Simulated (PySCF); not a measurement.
# C4H12P2Si: NMR shielding calculation

The run: NMR shielding calculation of C4H12P2Si. Method and program: GIAO LC-wPBE/6-31++G** NMR shielding, non-relativistic, gas phase (PySCF 2.14.0).

The geometry comes from this level: GFN2-xTB. It belongs to a series of runs on one base structure; here: LC-wPBE/6-31++G**; guess huckel. Figures and captions count atoms from 1; the log counts them from 0 in places.

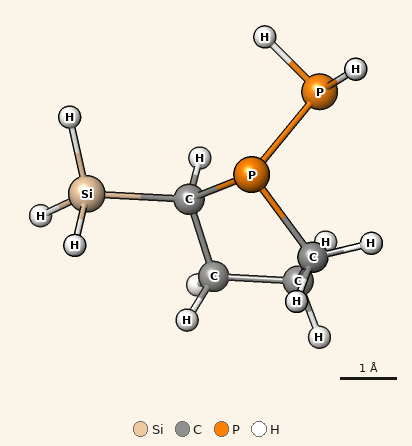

Figure 1. The structure as given in the input (ball-and-stick view, seen at a tilt).

## Input
```
{"job": {"kind": "nmr", "xc": "LC-wPBE", "basis": "6-31++G**", "pop": false, "scf": {"guess": "huckel"}}, "charge": 0, "multiplicity": 1}
Si    -1.565937     1.677356     1.214127
C     -0.526256     0.659955    -0.014581
C     -1.190980    -0.637383    -0.473731
C     -0.081986    -1.573008    -0.937738
C      0.940757    -1.591621     0.189893
P      1.122857     0.176670     0.761293
P      2.403035     0.867811    -0.854682
H     -2.849931     1.993758     0.583315
H     -1.777897     0.871785     2.416807
H     -0.843310     2.906661     1.540763
H     -0.297514     1.277682    -0.891820
H     -1.723567    -1.101917     0.360469
H     -1.912688    -0.440381    -1.268235
H      0.380089    -1.170735    -1.843744
H     -0.457475    -2.574761    -1.154104
H      0.574046    -2.183315     1.033751
H      1.907158    -1.999194    -0.115152
H      3.574722     0.658023    -0.128730
H      2.315071     2.191865    -0.425364
```

The first line tells a small driver script what to run in PySCF; the rest is the geometry in Å.

Hardware: 1 CPU thread, shared host.

Run as:
```bash
OMP_NUM_THREADS=1 python <driver script> task.json out
```

## The program's output
```
final grid: 145080 points
cycle   1  E = -1130.5959042559  dE = -1.815e+00  |g| = 1.761e+00  |ddm| = 1.109e+01
cycle   2  E = -1130.6950957026  dE = -9.919e-02  |g| = 1.602e+00  |ddm| = 1.198e+01
cycle   3  E = -1131.3926210038  dE = -6.975e-01  |g| = 1.182e-01  |ddm| = 1.001e+01
cycle   4  E = -1131.3970201841  dE = -4.399e-03  |g| = 4.415e-02  |ddm| = 7.925e-01
cycle   5  E = -1131.3975742987  dE = -5.541e-04  |g| = 1.299e-02  |ddm| = 1.887e-01
cycle   6  E = -1131.3976299106  dE = -5.561e-05  |g| = 2.548e-03  |ddm| = 7.270e-02
cycle   7  E = -1131.3976336173  dE = -3.707e-06  |g| = 6.089e-04  |ddm| = 3.587e-02
cycle   8  E = -1131.3976338702  dE = -2.529e-07  |g| = 2.335e-04  |ddm| = 1.235e-02
cycle   9  E = -1131.3976339055  dE = -3.524e-08  |g| = 5.045e-05  |ddm| = 3.234e-03
cycle  10  E = -1131.3976338926  dE =  1.286e-08  |g| = 1.800e-05  |ddm| = 8.511e-04
cycle  11  E = -1131.3976338928  dE = -2.351e-10  |g| = 7.552e-06  |ddm| = 2.534e-04
converged SCF energy = -1131.3976338928

GIAO shielding tensors (ppm)
atom      isotropic    diamagn.    paramagn.     s11        s22        s33       span
  0 Si     455.476     869.704    -414.228    427.002    443.321    496.106     69.103
  1 C      183.154     276.779     -93.625    159.251    190.196    200.016     40.766
  2 C      169.071     249.806     -80.735    141.033    179.269    186.911     45.878
  3 C      173.078     244.070     -70.993    147.960    181.508    189.765     41.805
  4 C      174.435     259.538     -85.103    154.211    180.763    188.330     34.119
  5 P      446.134     954.808    -508.674    359.740    438.087    540.574    180.834
  6 P      579.712     963.755    -384.043    504.943    598.253    635.941    130.998
  7 H       27.879      26.630       1.250     23.764     25.606     34.267     10.503
  8 H       28.247      27.306       0.941     24.598     26.662     33.480      8.882
  9 H       27.915      26.840       1.075     23.719     26.284     33.743     10.024
 10 H       31.165      40.349      -9.184     26.111     30.315     37.068     10.958
 11 H       30.593      33.850      -3.257     24.413     29.605     37.762     13.349
 12 H       29.552      32.288      -2.736     23.618     27.621     37.416     13.799
 13 H       29.632      30.116      -0.484     25.065     27.848     35.983     10.917
 14 H       29.802      30.098      -0.296     23.814     27.071     38.520     14.706
 15 H       30.154      33.141      -2.986     24.785     27.035     38.643     13.858
 16 H       30.385      33.348      -2.963     25.225     27.799     38.133     12.908
 17 H       29.614      31.515      -1.901     23.673     26.482     38.687     15.014
 18 H       29.828      31.568      -1.740     23.935     28.171     37.379     13.444
```

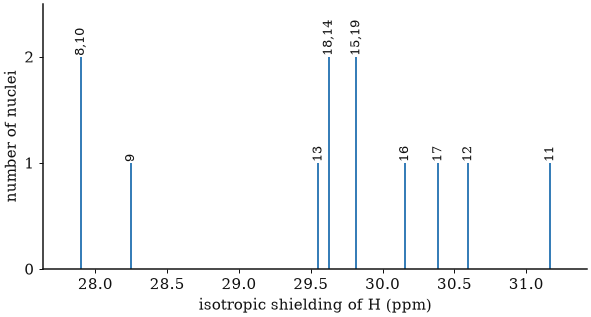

Figure 2. Isotropic shieldings of the hydrogen nuclei in this fixed geometry, labelled by atom number; shielding grows to the right, so chemical shift grows to the left. The least shielded is H8 (27.9 ppm), the most shielded H11 (31.2 ppm).

## Summary

```tsv
quantity	value
outcome	converged
total energy	−1131.397634 hartree
HOMO	−8.78 eV
LUMO	1.04 eV
dipole moment	1.08 D
isotropic shielding, Si	455.5 ppm
isotropic shielding, C	169.1 to 183.2 ppm
isotropic shielding, P	446.1 to 579.7 ppm
isotropic shielding, H	27.9 to 31.2 ppm
wall time	53 s
peak memory	1.1 GiB
```

## Remarks

Settings chosen away from the usual ones: LC-wPBE/6-31++G**; guess huckel.

Hardware used: one thread of Arm Neoverse V2. The machine was shared with other jobs.
